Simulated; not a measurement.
# Beryllium, beta-Sn type under r²SCAN: ground state and equation of state, part 2 of 2

What does r²SCAN give for beryllium in the beta-Sn type structure? We relax it, solve it on a dense k-mesh, switch on spin-orbit coupling, then scale the cell to 7 volumes from 88 to 112 % of the relaxed one and try a fit of the equation of state. The k-meshes are 16×16×11 for the relaxation; 30×30×15 for the dense run; 18×18×9 for spin-orbit coupling; 20×20×10 for the volumes.

DFT, r2SCAN, plane waves (500 eV) with PAW, scalar-relativistic. The steps go on from the part before.

## Step 4: Spin-orbit coupling switched on

input.yaml reads:

```yaml
crystal:
  lattice:
    - [-1.5240546706, 1.2495804949, 1.1149913258]
    - [1.2495804949, -1.5240546706, 1.1149913258]
    - [2.7560452444, 2.7560452444, -1.6176912812]
  atoms:
    - { symbol: Be, position: [0.9584149825, 0.0415850175, 0.0] }
    - { symbol: Be, position: [0.7915850175, 0.2084149825, 0.5] }
hamiltonian:
  xc: r2scan
  pseudopotentials:
    kind: paw_fr
    paw:
      Be: "pseudopotentials/Be.paw"
basis:
  ecutwfc: 500
  fft_grid_basis: typed
kpoints:
  mp_grid: { grid: [18, 18, 9], shift: [0, 0, 0] }
magnetization:
  noncollinear: true
  spin_orbit: true
scf:
  occupations: { method: fermi_dirac, width: 0.1 }
output:
  write_density: true
  write_potential: true
  elf: true
  volumetric_format: npy
```

Started as:

```console
dft run input.yaml --threads 1 --pin off --max-ram 3584MiB --backend cpu --events-out ev --progress --plain --runs-dir out
```

Standard output (excerpt; [...] marks lines left out):

```text
[...]
Pseudopotentials: kind: paw_fr
Pseudopotential: Be, paw_fr, valence charge 2, recommended cutoff 500 eV (meta_gga), <dir>
Functional definition: r2SCAN
[...]
non-collinear run that drives no moment, with spin-orbit: no starting moment large enough to seed its density (crystal.atoms[].spin), no starting occupations that ask for one, no magnetisation constraint and no magnetic field, so the semilocal B_xc is pinned to zero
Crystal: 2 atoms, lattice volume = 15.815 Å³
Basis set: ecut = 500 eV, 391 PW (Γ), exchange–correlation on 72×72×128 points (64 copies of the dense FFT grid, shifted against one another)
Bands: 12, of which v1, the nominal top of the filled ones, is band 4 counted from 1 (3 counted from 0)
Symmetry: 4 space group operations + 4 with time reversal
Magnetic group: BNS 15.86 (UNI 93), of the structure as read, at distance tolerance 2.5e-5 Å
k-points: 775 of 2916
[...]
SCF iter   7: F=-186.667020 eV  HF=-186.667020 eV  |F-HF|=6.33e-11  |Δ(HF+E_count)|=   1.71e-9  Δρ=1.81e-6  dr2=4.16e-10  dr2_τ=1.12e-12  dr2_m=0.00e0 (ungated)  ethr=5.89e-10  |M|=0.00e0 ∫|m|=0.00e0 μB  |m|>n=0.0e0 m-floor=0.0e0 τ_xc=0.0e0  ⟨swp⟩=1.0  Hψ=11639  notcnv=0
[...]
SCF converged after 7 iterations
Magnetization: |M| = 0.0000 μB,  M = (+0.0000, +0.0000, +0.0000) μB
Absolute magnetization: 0.0000 μB (∫|m|)
  site 0: m = (+0.0000, +0.0000, +0.0000) μB, |m| = 0.0000 μB  (R = 0.91 Å)
  site 1: m = (+0.0000, +0.0000, +0.0000) μB, |m| = 0.0000 μB  (R = 0.91 Å)
Free energy (F): -186.667020 eV
[...]
E sigma→0 (E₀):  -186.664019 eV
Entropy (-TS):   -0.006002 eV (-3.001 meV/atom)
Fermi energy:    8.365882 eV
[...]
--- Band table (eV; the first three rows and the last of 775) ---
  k-point 0: bands = ["-4.0110", "-4.0110", "3.4865", "3.4865", "9.2978", "9.2978", "25.5578", "25.5578", "25.5759", "25.5759", "28.6168", "28.6168"]
[...]
```

Run time: 95 s. Hardware: 1 thread of Intel Xeon Platinum 8259CL at 2.50GHz (Skylake/Cascade Lake), shared host; peak memory 0.76 GiB.

With and without spin-orbit coupling:

|  | scalar-relativistic | with spin-orbit coupling |
| --- | --- | --- |
| k-mesh | 30×30×15 | 18×18×9 |
| gap on the mesh | none (levels filled in part) | none (levels filled in part) |

The meshes differ, so small differences between the columns need not come from spin-orbit coupling.

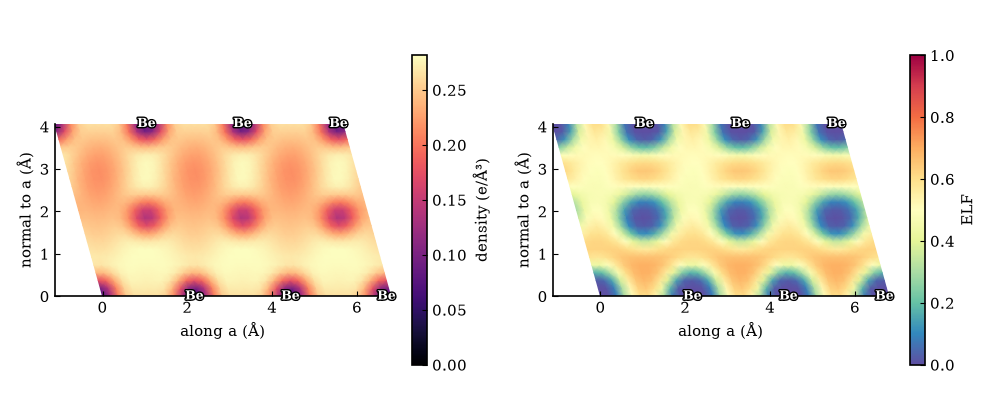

Density (left) and ELF (right) in a lattice plane of the grid's cell (edges 2.26 and 4.22 Å, at 0.042 of the third edge), which holds Be. Only atoms in the plane are labelled. Both are smooth fields of the valence electrons: close to the nuclei they are not physical.

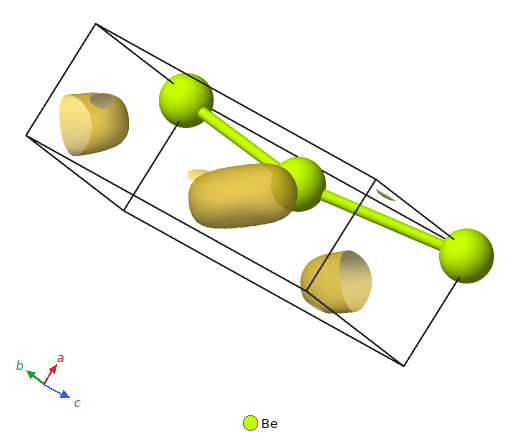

Surface of ELF = 0.71, drawn in one cell.

Outside the cores ELF peaks at 0.77 between the atoms, 1.3 Å from Be.

## Step 5: Volume × 0.88

input.yaml reads:

```yaml
crystal:
  lattice:
    - [-1.4604771624, 1.1974529593, 1.0684783158]
    - [1.1974529593, -1.4604771624, 1.0684783158]
    - [2.6410739822, 2.6410739822, -1.5502076255]
  atoms:
    - { symbol: Be, position: [0.9584149825, 0.0415850175, 0.0] }
    - { symbol: Be, position: [0.7915850175, 0.2084149825, 0.5] }
hamiltonian:
  xc: r2scan
  pseudopotentials:
    kind: paw
    paw:
      Be: "pseudopotentials/Be.paw"
basis:
  ecutwfc: 500
  fft_grid_basis: typed
kpoints:
  mp_grid: { grid: [20, 20, 10], shift: [0, 0, 0] }
magnetization:
  spin_polarized: false
scf:
  occupations: { method: fermi_dirac, width: 0.1 }
  lower_state_search: "off"
output:
  stress: true
```

Started as:

```console
dft run input.yaml --threads 1 --pin off --max-ram 3584MiB --backend cpu --events-out ev --progress --plain --runs-dir out
```

Standard output (excerpt; [...] marks lines left out):

```text
[...]
[... 3 set-up lines as earlier in the session ...]
[...]
Crystal: 2 atoms, lattice volume = 13.917 Å³
Basis set: ecut = 500 eV, 337 PW (Γ), exchange–correlation on 64×64×120 points (64 copies of the dense FFT grid, shifted against one another)
Bands: 6, of which v1, the nominal top of the filled ones, is band 2 counted from 1 (1 counted from 0)
[... 1 set-up line as earlier in the session ...]
Space group: C2/c (ITA 15), of the structure as read, at distance tolerance 2.4e-5 Å
k-points: 1062 of 4000
[...]
SCF iter   1: F=-186.567528 eV  HF=-186.563389 eV  |F-HF|=4.14e-3  |Δ(HF+E_count)|=         —  Δρ=4.06e-3  dr2=1.55e-3  dr2_τ=7.74e-2  ethr=1.77e-3  ⟨swp⟩=5.5  Hψ=57707  notcnv=0
[...]
SCF iter   6: F=-186.569292 eV  HF=-186.569293 eV  |F-HF|=9.12e-9  |Δ(HF+E_count)|=   4.24e-7  Δρ=1.80e-5  dr2=3.38e-8  dr2_τ=1.42e-10  ethr=2.50e-9  ⟨swp⟩=3.0  Hψ=20189  notcnv=0
[...]
SCF converged after 6 iterations
Free energy (F): -186.569292 eV
[...]
E sigma→0 (E₀):  -186.567166 eV
Entropy (-TS):   -0.004253 eV (-2.127 meV/atom)
Fermi energy:    9.356325 eV
[...]
--- Stress (GPa, compression-positive) ---
       20.093675       1.030658       0.202973
        1.030658      20.093675       0.202973
        0.202973       0.202973      19.007836
  P = ⅓ Tr σ = 19.7317 GPa (197.317 kbar)
```

It took 23 s on 1 thread of Intel Xeon Platinum 8259CL at 2.50GHz (Skylake/Cascade Lake), shared host; peak memory 0.62 GiB.

## Step 6: Volume × 0.92

Changes to input.yaml since step 5:

```diff
@@ -2,5 +2,5 @@
   lattice:
-    - [-1.4604771624, 1.1974529593, 1.0684783158]
-    - [1.1974529593, -1.4604771624, 1.0684783158]
-    - [2.6410739822, 2.6410739822, -1.5502076255]
+    - [-1.4822785431, 1.2153280268, 1.0844281048]
+    - [1.2153280268, -1.4822785431, 1.0844281048]
+    - [2.6804988092, 2.6804988092, -1.5733484644]
   atoms:
@@ -26 +26,5 @@
   stress: true
+  write_density: true
+  write_potential: true
+  elf: true
+  volumetric_format: npy
```

Started as:

```console
dft run input.yaml --threads 1 --pin off --max-ram 3584MiB --backend cpu --events-out ev --progress --plain --runs-dir out
```

Standard output (excerpt; [...] marks lines left out):

```text
[...]
[... 3 set-up lines as earlier in the session ...]
[...]
Crystal: 2 atoms, lattice volume = 14.550 Å³
Basis set: ecut = 500 eV, 379 PW (Γ), exchange–correlation on 72×72×120 points (64 copies of the dense FFT grid, shifted against one another)
Bands: 6, of which v1, the nominal top of the filled ones, is band 2 counted from 1 (1 counted from 0)
[... 2 set-up lines as earlier in the session ...]
k-points: 1062 of 4000
[...]
SCF iter   1: F=-186.629718 eV  HF=-186.623680 eV  |F-HF|=6.04e-3  |Δ(HF+E_count)|=         —  Δρ=3.98e-3  dr2=1.63e-3  dr2_τ=6.98e-2  ethr=1.77e-3  ⟨swp⟩=5.5  Hψ=57724  notcnv=0
[...]
SCF iter   6: F=-186.631439 eV  HF=-186.631439 eV  |F-HF|=1.06e-8  |Δ(HF+E_count)|=   5.16e-7  Δρ=1.88e-5  dr2=3.98e-8  dr2_τ=2.07e-10  ethr=2.50e-9  ⟨swp⟩=5.1  Hψ=24654  notcnv=0
[...]
SCF converged after 6 iterations
Free energy (F): -186.631439 eV
[...]
E sigma→0 (E₀):  -186.629307 eV
Entropy (-TS):   -0.004264 eV (-2.132 meV/atom)
Fermi energy:    8.924498 eV
[...]
--- Stress (GPa, compression-positive) ---
       12.191174       0.565305       0.090863
        0.565305      12.191174       0.090863
        0.090863       0.090863      11.558417
  P = ⅓ Tr σ = 11.9803 GPa (119.803 kbar)
--- Band table (eV; the first three rows and the last of 1062) ---
  k-point 0: bands = ["-3.6988", "3.9661", "10.3911", "27.4717", "27.4908", "30.7016"]
[...]
```

Run time: 23 s. Hardware: 1 thread of Intel Xeon Platinum 8259CL at 2.50GHz (Skylake/Cascade Lake), shared host; peak memory 0.65 GiB.

## Step 7: Volume × 0.96

Changes to input.yaml since step 6:

```diff
@@ -2,5 +2,5 @@
   lattice:
-    - [-1.4822785431, 1.2153280268, 1.0844281048]
-    - [1.2153280268, -1.4822785431, 1.0844281048]
-    - [2.6804988092, 2.6804988092, -1.5733484644]
+    - [-1.5034568122, 1.2326922018, 1.0999220282]
+    - [1.2326922018, -1.5034568122, 1.0999220282]
+    - [2.7187968236, 2.7187968236, -1.5958279081]
   atoms:
```

Started as:

```console
dft run input.yaml --threads 1 --pin off --max-ram 3584MiB --backend cpu --events-out ev --progress --plain --runs-dir out
```

Standard output (excerpt; [...] marks lines left out):

```text
[...]
[... 3 set-up lines as earlier in the session ...]
[...]
Crystal: 2 atoms, lattice volume = 15.182 Å³
Basis set: ecut = 500 eV, 391 PW (Γ), exchange–correlation on 72×72×128 points (64 copies of the dense FFT grid, shifted against one another)
Bands: 6, of which v1, the nominal top of the filled ones, is band 2 counted from 1 (1 counted from 0)
[... 2 set-up lines as earlier in the session ...]
k-points: 1062 of 4000
[...]
SCF iter   1: F=-186.663871 eV  HF=-186.656165 eV  |F-HF|=7.71e-3  |Δ(HF+E_count)|=         —  Δρ=3.87e-3  dr2=1.66e-3  dr2_τ=6.34e-2  ethr=1.77e-3  ⟨swp⟩=5.5  Hψ=57923  notcnv=0
[...]
SCF iter   6: F=-186.665555 eV  HF=-186.665555 eV  |F-HF|=4.97e-9  |Δ(HF+E_count)|=   6.01e-7  Δρ=1.54e-5  dr2=2.86e-8  dr2_τ=5.25e-10  ethr=2.50e-9  ⟨swp⟩=5.1  Hψ=24712  notcnv=0
[...]
SCF converged after 6 iterations
Free energy (F): -186.665555 eV
[...]
E sigma→0 (E₀):  -186.663415 eV
Entropy (-TS):   -0.004280 eV (-2.140 meV/atom)
Fermi energy:    8.524460 eV
[...]
--- Stress (GPa, compression-positive) ---
        5.574687       0.171979      -0.003593
        0.171979       5.574687      -0.003593
       -0.003593      -0.003593       5.324652
  P = ⅓ Tr σ = 5.4913 GPa (54.913 kbar)
--- Band table (eV; the first three rows and the last of 1062) ---
  k-point 0: bands = ["-3.8637", "3.7176", "9.8237", "26.4803", "26.4988", "29.6227"]
[...]
```

Run time: 30 s. Hardware: 1 thread of Intel Xeon Platinum 8259CL at 2.50GHz (Skylake/Cascade Lake), shared host; peak memory 0.66 GiB.

## Step 8: Volume × 1.0

Changes to input.yaml since step 7:

```diff
@@ -2,5 +2,5 @@
   lattice:
-    - [-1.5034568122, 1.2326922018, 1.0999220282]
-    - [1.2326922018, -1.5034568122, 1.0999220282]
-    - [2.7187968236, 2.7187968236, -1.5958279081]
+    - [-1.5240546706, 1.2495804949, 1.1149913258]
+    - [1.2495804949, -1.5240546706, 1.1149913258]
+    - [2.7560452444, 2.7560452444, -1.6176912812]
   atoms:
@@ -26,5 +26 @@
   stress: true
-  write_density: true
-  write_potential: true
-  elf: true
-  volumetric_format: npy
```

Started as:

```console
dft run input.yaml --threads 1 --pin off --max-ram 3584MiB --backend cpu --events-out ev --progress --plain --runs-dir out
```

Standard output (excerpt; [...] marks lines left out):

```text
[...]
[... 3 set-up lines as earlier in the session ...]
[...]
Crystal: 2 atoms, lattice volume = 15.815 Å³
Basis set: ecut = 500 eV, 391 PW (Γ), exchange–correlation on 72×72×128 points (64 copies of the dense FFT grid, shifted against one another)
Bands: 6, of which v1, the nominal top of the filled ones, is band 2 counted from 1 (1 counted from 0)
[... 2 set-up lines as earlier in the session ...]
k-points: 1062 of 4000
[...]
SCF iter   1: F=-186.674508 eV  HF=-186.665407 eV  |F-HF|=9.10e-3  |Δ(HF+E_count)|=         —  Δρ=3.72e-3  dr2=1.63e-3  dr2_τ=5.78e-2  ethr=1.77e-3  ⟨swp⟩=5.5  Hψ=58243  notcnv=0
[...]
SCF iter   6: F=-186.676166 eV  HF=-186.676166 eV  |F-HF|=6.84e-9  |Δ(HF+E_count)|=   5.80e-7  Δρ=1.73e-5  dr2=3.83e-8  dr2_τ=5.25e-10  ethr=2.50e-9  ⟨swp⟩=3.0  Hψ=20199  notcnv=0
[...]
SCF converged after 6 iterations
Free energy (F): -186.676166 eV
[...]
E sigma→0 (E₀):  -186.674016 eV
Entropy (-TS):   -0.004300 eV (-2.150 meV/atom)
Fermi energy:    8.152683 eV
[...]
--- Stress (GPa, compression-positive) ---
        0.016336      -0.161754      -0.083479
       -0.161754       0.016336      -0.083479
       -0.083479      -0.083479       0.090906
  P = ⅓ Tr σ = 0.0412 GPa (0.412 kbar)
```

Wall time 21 s (1 thread of Intel Xeon Platinum 8259CL at 2.50GHz (Skylake/Cascade Lake), shared host); peak memory 0.66 GiB.

## Step 9: Volume × 1.04

Changes to input.yaml since step 8:

```diff
@@ -2,5 +2,5 @@
   lattice:
-    - [-1.5240546706, 1.2495804949, 1.1149913258]
-    - [1.2495804949, -1.5240546706, 1.1149913258]
-    - [2.7560452444, 2.7560452444, -1.6176912812]
+    - [-1.5441103214, 1.2660242293, 1.1296639469]
+    - [1.2660242293, -1.5441103214, 1.1296639469]
+    - [2.7923131567, 2.7923131567, -1.638979134]
   atoms:
```

Started as:

```console
dft run input.yaml --threads 1 --pin off --max-ram 3584MiB --backend cpu --events-out ev --progress --plain --runs-dir out
```

Standard output (excerpt; [...] marks lines left out):

```text
[...]
[... 3 set-up lines as earlier in the session ...]
[...]
Crystal: 2 atoms, lattice volume = 16.448 Å³
Basis set: ecut = 500 eV, 403 PW (Γ), exchange–correlation on 72×72×128 points (64 copies of the dense FFT grid, shifted against one another)
Bands: 6, of which v1, the nominal top of the filled ones, is band 2 counted from 1 (1 counted from 0)
[... 2 set-up lines as earlier in the session ...]
k-points: 1062 of 4000
[...]
SCF iter   1: F=-186.665374 eV  HF=-186.655055 eV  |F-HF|=1.03e-2  |Δ(HF+E_count)|=         —  Δρ=3.54e-3  dr2=1.56e-3  dr2_τ=5.29e-2  ethr=1.77e-3  ⟨swp⟩=5.6  Hψ=58257  notcnv=0
[...]
SCF iter   6: F=-186.667009 eV  HF=-186.667009 eV  |F-HF|=1.42e-8  |Δ(HF+E_count)|=   4.72e-7  Δρ=2.18e-5  dr2=6.47e-8  dr2_τ=2.81e-10  ethr=2.50e-9  ⟨swp⟩=3.0  Hψ=20195  notcnv=0
[...]
SCF converged after 6 iterations
Free energy (F): -186.667009 eV
[...]
E sigma→0 (E₀):  -186.664847 eV
Entropy (-TS):   -0.004325 eV (-2.162 meV/atom)
Fermi energy:    7.806159 eV
[...]
--- Stress (GPa, compression-positive) ---
       -4.665546      -0.445777      -0.151247
       -0.445777      -4.665546      -0.151247
       -0.151247      -0.151247      -4.314756
  P = ⅓ Tr σ = -4.5486 GPa (-45.486 kbar)
```

Run time: 20 s. Hardware: 1 thread of Intel Xeon Platinum 8259CL at 2.50GHz (Skylake/Cascade Lake), shared host; peak memory 0.67 GiB.

## Step 10: Volume × 1.08

Changes to input.yaml since step 9:

```diff
@@ -2,5 +2,5 @@
   lattice:
-    - [-1.5441103214, 1.2660242293, 1.1296639469]
-    - [1.2660242293, -1.5441103214, 1.1296639469]
-    - [2.7923131567, 2.7923131567, -1.638979134]
+    - [-1.5636580968, 1.2820515539, 1.1439650087]
+    - [1.2820515539, -1.5636580968, 1.1439650087]
+    - [2.8276626455, 2.8276626455, -1.659727908]
   atoms:
```

Started as:

```console
dft run input.yaml --threads 1 --pin off --max-ram 3584MiB --backend cpu --events-out ev --progress --plain --runs-dir out
```

Standard output (excerpt; [...] marks lines left out):

```text
[...]
[... 3 set-up lines as earlier in the session ...]
[...]
Crystal: 2 atoms, lattice volume = 17.080 Å³
Basis set: ecut = 500 eV, 439 PW (Γ), exchange–correlation on 72×72×128 points (64 copies of the dense FFT grid, shifted against one another)
Bands: 6, of which v1, the nominal top of the filled ones, is band 2 counted from 1 (1 counted from 0)
[... 1 set-up line as earlier in the session ...]
Space group: C2/c (ITA 15), of the structure as read, at distance tolerance 2.6e-5 Å
k-points: 1062 of 4000
[...]
SCF iter   1: F=-186.639573 eV  HF=-186.628158 eV  |F-HF|=1.14e-2  |Δ(HF+E_count)|=         —  Δρ=3.38e-3  dr2=1.49e-3  dr2_τ=4.87e-2  ethr=1.77e-3  ⟨swp⟩=5.6  Hψ=58146  notcnv=0
[...]
SCF iter   6: F=-186.641187 eV  HF=-186.641187 eV  |F-HF|=1.14e-8  |Δ(HF+E_count)|=   3.77e-7  Δρ=1.96e-5  dr2=5.55e-8  dr2_τ=2.13e-10  ethr=2.50e-9  ⟨swp⟩=3.0  Hψ=20183  notcnv=0
[...]
SCF converged after 6 iterations
Free energy (F): -186.641187 eV
[...]
E sigma→0 (E₀):  -186.639011 eV
Entropy (-TS):   -0.004352 eV (-2.176 meV/atom)
Fermi energy:    7.482302 eV
[...]
--- Stress (GPa, compression-positive) ---
       -8.617102      -0.688033      -0.208862
       -0.688033      -8.617102      -0.208862
       -0.208862      -0.208862      -8.030658
  P = ⅓ Tr σ = -8.4216 GPa (-84.216 kbar)
```

Run time: 23 s. Hardware: 1 thread of Intel Xeon Platinum 8259CL at 2.50GHz (Skylake/Cascade Lake), shared host; peak memory 0.67 GiB.

## Step 11: Volume × 1.12

Changes to input.yaml since step 10:

```diff
@@ -2,5 +2,5 @@
   lattice:
-    - [-1.5636580968, 1.2820515539, 1.1439650087]
-    - [1.2820515539, -1.5636580968, 1.1439650087]
-    - [2.8276626455, 2.8276626455, -1.659727908]
+    - [-1.5827289776, 1.2976878699, 1.1579171766]
+    - [1.2976878699, -1.5827289776, 1.1579171766]
+    - [2.8621497352, 2.8621497352, -1.6799704873]
   atoms:
```

Started as:

```console
dft run input.yaml --threads 1 --pin off --max-ram 3584MiB --backend cpu --events-out ev --progress --plain --runs-dir out
```

Standard output (excerpt; [...] marks lines left out):

```text
[...]
[... 3 set-up lines as earlier in the session ...]
[...]
Crystal: 2 atoms, lattice volume = 17.713 Å³
Basis set: ecut = 500 eV, 439 PW (Γ), exchange–correlation on 72×72×128 points (64 copies of the dense FFT grid, shifted against one another)
Bands: 6, of which v1, the nominal top of the filled ones, is band 2 counted from 1 (1 counted from 0)
[... 2 set-up lines as earlier in the session ...]
k-points: 1062 of 4000
[...]
SCF iter   1: F=-186.599697 eV  HF=-186.587239 eV  |F-HF|=1.25e-2  |Δ(HF+E_count)|=         —  Δρ=3.25e-3  dr2=1.45e-3  dr2_τ=4.49e-2  ethr=1.77e-3  ⟨swp⟩=5.5  Hψ=58313  notcnv=0
[...]
SCF iter   6: F=-186.601293 eV  HF=-186.601293 eV  |F-HF|=7.74e-9  |Δ(HF+E_count)|=   2.92e-7  Δρ=1.62e-5  dr2=4.01e-8  dr2_τ=1.43e-10  ethr=2.50e-9  ⟨swp⟩=3.0  Hψ=20177  notcnv=0
[...]
SCF converged after 6 iterations
Free energy (F): -186.601293 eV
[...]
E sigma→0 (E₀):  -186.599102 eV
Entropy (-TS):   -0.004383 eV (-2.191 meV/atom)
Fermi energy:    7.178853 eV
[...]
--- Stress (GPa, compression-positive) ---
      -11.956769      -0.895036      -0.257919
       -0.895036     -11.956769      -0.257919
       -0.257919      -0.257919     -11.168854
  P = ⅓ Tr σ = -11.6941 GPa (-116.941 kbar)
```

It took 19 s on 1 thread of Intel Xeon Platinum 8259CL at 2.50GHz (Skylake/Cascade Lake), shared host; peak memory 0.67 GiB.

## Step 12: Energy and pressure against volume

The cell was scaled evenly, with its shape and the fractional positions fixed.

| V (Å³/atom) | E − E₀ (meV/atom) | P from the stress (GPa) | P from the fit (GPa) |
| --- | --- | --- | --- |
| 6.959 | 53.4 | 19.73 | 19.71 |
| 7.275 | 22.4 | 11.98 | 11.98 |
| 7.591 | 5.3 | 5.49 | 5.49 |
| 7.908 | 0.0 | 0.04 | 0.04 |
| 8.224 | 4.6 | -4.55 | -4.56 |
| 8.540 | 17.5 | -8.42 | -8.43 |
| 8.856 | 37.5 | -11.69 | -11.69 |

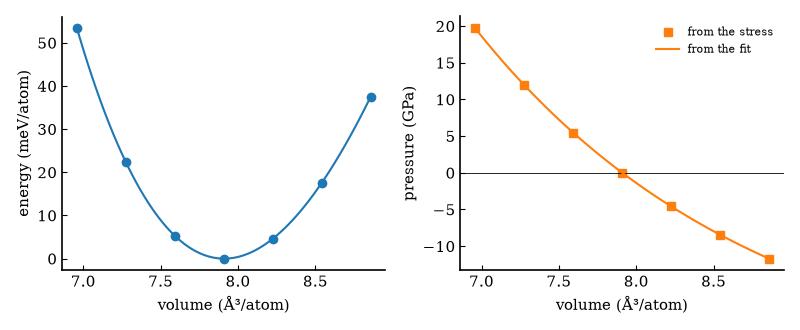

Energy and pressure against volume; the lines are the Birch-Murnaghan fit.

A third-order Birch-Murnaghan fit gives V₀ = 7.910 Å³/atom, B₀ = 125 GPa and B₀′ = 3.3; it misses no point by more than 0.01 meV/atom.

## Step 13: Results

This closing draws on all 2 parts.

| quantity | value |
| --- | --- |
| space group (spins left aside) | P6_3/mmc (No. 194) |
| conventional cell | a = 2.264 Å, c = 3.562 Å (c/a = 1.574) |
| volume | 7.908 Å³/atom |
| shortest distance | 2.209 Å |
| gap on the mesh | none (levels filled in part) |
| V₀, B₀, B₀′ | 7.910 Å³/atom, 125 GPa, 3.3 |

In words: The relaxation shrank the cell by 7.2 % in volume. The cell has left its prototype: it ends as hcp. What follows belongs to that structure, not to the type named at the start. The mesh has less symmetry than the lattice, which may have let the distortion in. No gap shows: it is a metal or semimetal at this level. The total energy of the spin-orbit run (on a coarser mesh) lies +6 meV/atom from the scalar one; mesh and treatment of the core enter this figure, so it is no spin-orbit energy. B₀ comes out at 125 GPa; letting shape and positions relax at each volume could only lower it.
